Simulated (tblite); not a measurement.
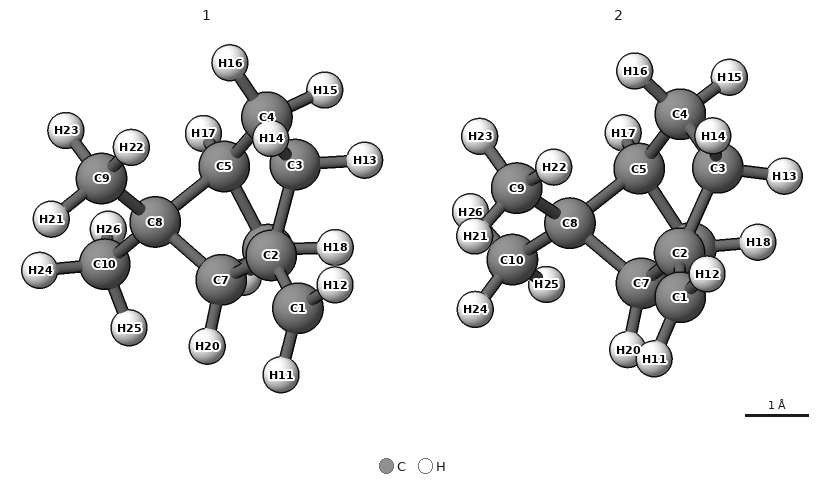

Two geometries of C10H16, drawn at one scale. One is the start of a relaxation, the other its converged end. A ball-and-stick model, seen from a free direction.

Method: GFN2-xTB geometry optimisation, gas phase in tblite. 

Q: Which geometry has the lower energy?

A: Structure 2 is the relaxed one. After 120 geometry steps the energy has fallen by 88.0 kJ/mol. The largest move after the best rigid fit is that of an H atom, 1.04 Å. By element the largest moves are H 1.04 Å, C 0.55 Å. Some distances before and after: C–C 1.480 → 1.555 Å, C–H 1.134 → 1.089 Å, C–C 1.502 → 1.541 Å, C–C 1.484 → 1.522 Å. Bond angles that change, for instance: C–C–C 117.4° → 108.4°, H–C–H 117.7° → 108.9°, C–C–C 112.5° → 119.3°. Groups turn about C–C by about 50°, C–C by about 30°, C–C by about 25°. The run took 1.1 s on 1 thread of Arm Neoverse V1 (shared host).
